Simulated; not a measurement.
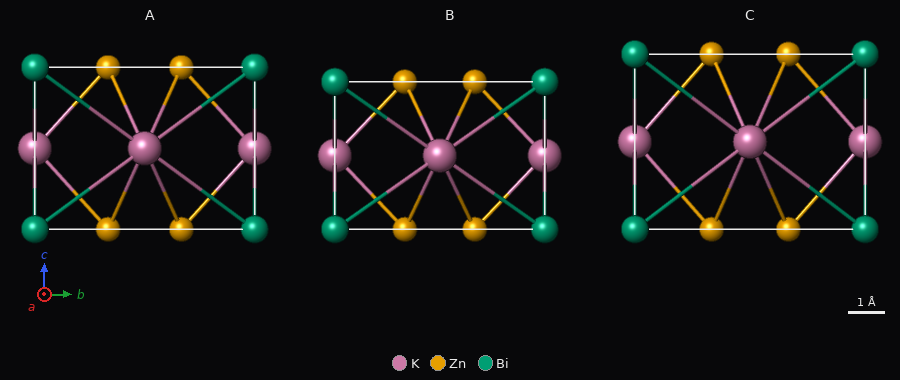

3 geometries from one relaxation of a crystal of K$_{3}$Zn$_{2}$Bi (built on the ScCo3B2 type) (coarse preliminary run), in shuffled order. Style: ball-and-stick. Shown: the cell of the calculation, along the a axis.

Case: ScCo3B2 type (P6/mmm, No. 191).

The calculation used an electronic-structure code, DFT PBE, scalar-relativistic, plane waves, PAW. (plane-wave cutoff 420 eV; k-point mesh 3 × 3 × 4; occupations gaussian; smearing width 0.1 eV; no spin polarisation; cell and atoms relaxed; force threshold 0.04 eV/Å; at most 70 steps)

> Order the frames from highest to lowest energy.

B, A, C. They are steps 0, 2, 7, at +255 meV per atom, +54.8 meV per atom relative to the last. The atoms keep their places relative to the cell (all moves are under 0.005 Å). The volume changes by +42.9 %, with a = b 6.801 → 7.461 Å (+9.7 %), c 4.141 → 4.918 Å (+18.8 %). Some distances before and after: Bi–K 3.981 → 4.468 Å, K–Zn 2.853 → 3.269 Å, K–K 3.400 → 3.730 Å. Among the angles between lasting bonds that change: Zn–K–Zn 87.0° → 82.4°, K–Zn–K 93.0° → 97.6°, Zn–K–Zn 93.0° → 97.6°. The space group stays P6/mmm (No. 191). Over 5 accepted moves (7 points after the start) the energy falls by 255 meV per atom. All forces vanish by symmetry, so only the cell relaxes. Pressure: 8.36 GPa at the start and 0.16 GPa at the end. At 2 points the geometry stayed and the basis and grid were re-selected for the new cell (energy shift of 8.5 meV per atom at most each time). Cost: 45 s on 1 thread of Arm Neoverse V2, with other jobs on the host, peak memory 0.48 GiB.

Limits of the set-up: the k-point mesh is coarse for a cell with partly filled bands.
